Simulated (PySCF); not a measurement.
# C5H8O2 (methyl methacrylate): what the fields show

The calculation's input:

```
{"job": {"kind": "nmr", "xc": "PBE0", "basis": "pcSseg-2"}, "charge": 0, "multiplicity": 1}
C     -1.575395     1.059325    -0.098863
C     -0.697076     0.064060    -0.175352
C     -1.067334    -1.360835    -0.428264
C      0.740151     0.416023     0.009791
O      1.173592     1.525776     0.180057
O      1.521038    -0.673407    -0.034671
C      2.910862    -0.424829     0.134195
H     -2.637355     0.881149    -0.220815
H     -1.238443     2.071545     0.087559
H     -2.145750    -1.458138    -0.556031
H     -0.572432    -1.743192    -1.324021
H     -0.753066    -2.001909     0.398607
H      3.103092     0.031736     1.106124
H      3.397602    -1.395043     0.065205
H      3.278132     0.244636    -0.644820
```

Command:

```sh
OMP_NUM_THREADS=1 python probes_run.py task.json out
```

Geometry: PBE0-D3(BJ)/def2-TZVP.

Method: PySCF, PBE0/pcSseg-2, SCF density, gas phase, non-relativistic.

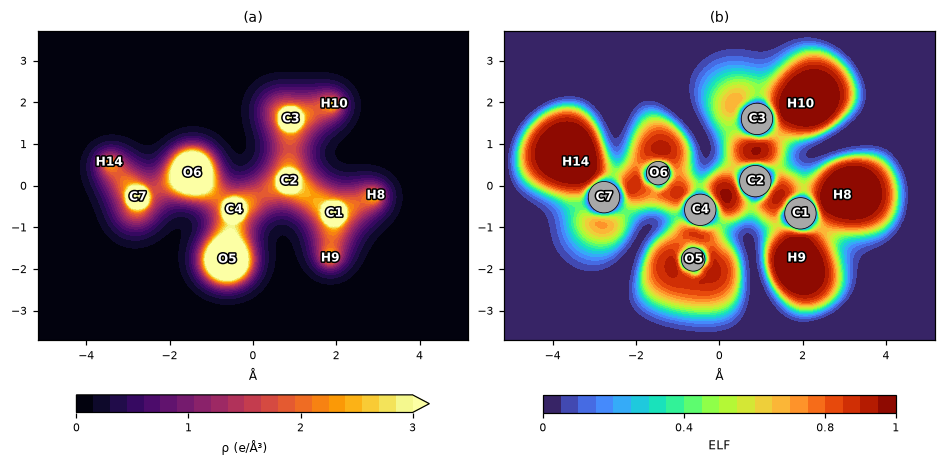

Figure 1. (a) electron density; (b) electron localisation function on the plane of atoms C1, C2 and C3. Grey discs cover the atomic cores in the ELF map.

> What does the map show?

- The plane passes through C, O and H nuclei.
- C–O (1.20 Å): ρ is about 3.4 e/Å³ halfway; the ELF peaks at about 0.85 between the atoms; a multiple bond.
- C–C (1.33 Å): ρ is about 2.4 e/Å³ halfway; the ELF peaks at about 0.95 between the atoms (a multiple bond).
- C–H (1.08 Å): ρ is about 2.1 e/Å³ halfway; the ELF climbs to about 1 towards the hydrogen, as it does in any bond to H (a covalent bond by its length).
- C–O (1.34 Å): ρ is about 2.5 e/Å³ halfway; the ELF peaks at about 0.90 between the atoms, as expected for a shared but strongly polarised pair.
- C–C (1.49 Å): ρ is about 1.8 e/Å³ halfway; the ELF peaks at about 0.95 between the atoms (a shared electron pair).
- The ELF also peaks beside O5 and O6, away from the bonds: lone-pair regions.

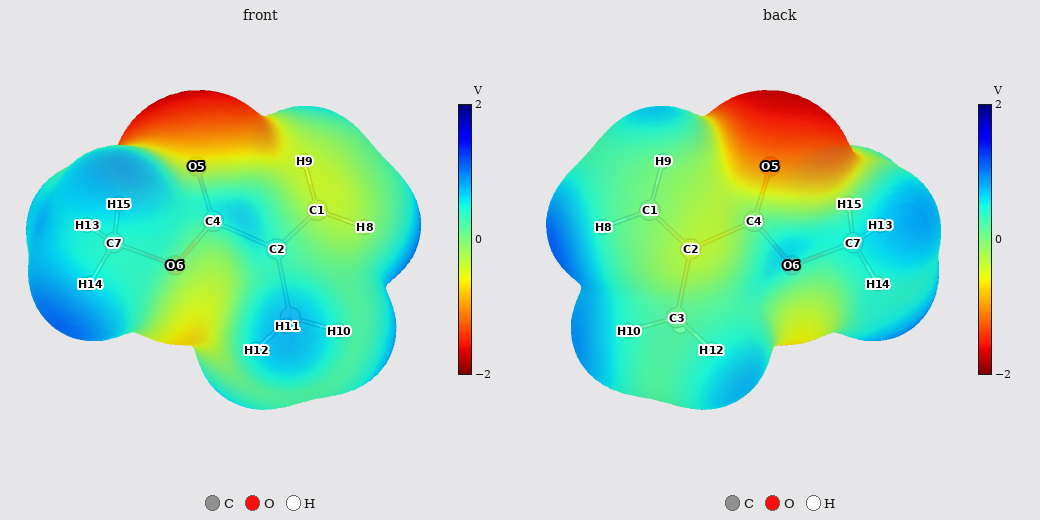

Figure 2. The molecular electrostatic potential painted on the density surface at 0.002 e/bohr³, seen from the front and from behind; the colour scale runs from red (negative) to blue (positive).

> Describe the electrostatic potential map.

The most negative region (about −1.7 V) lies over O5, the most positive (about +1.1 V) over H8 and H14. O5 is a likely acceptor of a hydrogen bond.

> What dipole moment does the calculation give?

Its dipole moment is 1.98 D.

The PBE0/pcSseg-2 NMR shielding run behind this (15 atoms in its input) needed 73 s of wall time on one thread of Arm Neoverse V1, with a peak memory of 1.5 GiB. The host was shared, so the time is rough.
